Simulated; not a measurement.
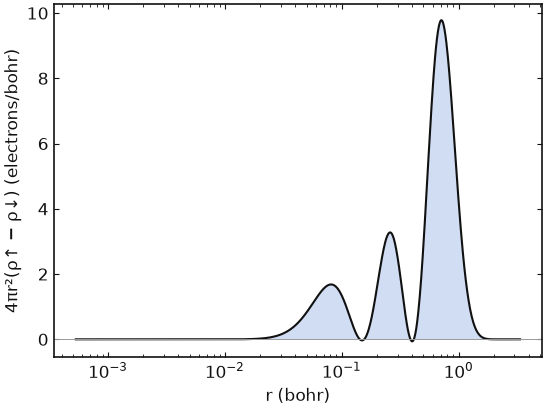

Am²⁰⁺ (Z = 95, 75 electrons) in the configuration [Xe] 4f14 5d5 6s2 (high spin). Method: scalar-relativistic Kohn-Sham, PBE, spin-polarised, spherical densities, finite nucleus; computed with the in-house radial solver.

The plot shows the radial spin density.

Q: Read the plot.

Answer: The curve integrates to 5 unpaired electrons, held by 5d (+5). Its largest value, 9.78 electrons/bohr, lies near r = 0.71 bohr. Regions of the opposite sign are negligible.

Run time: the run behind this needed 0.3 s on one thread (processor not recorded).
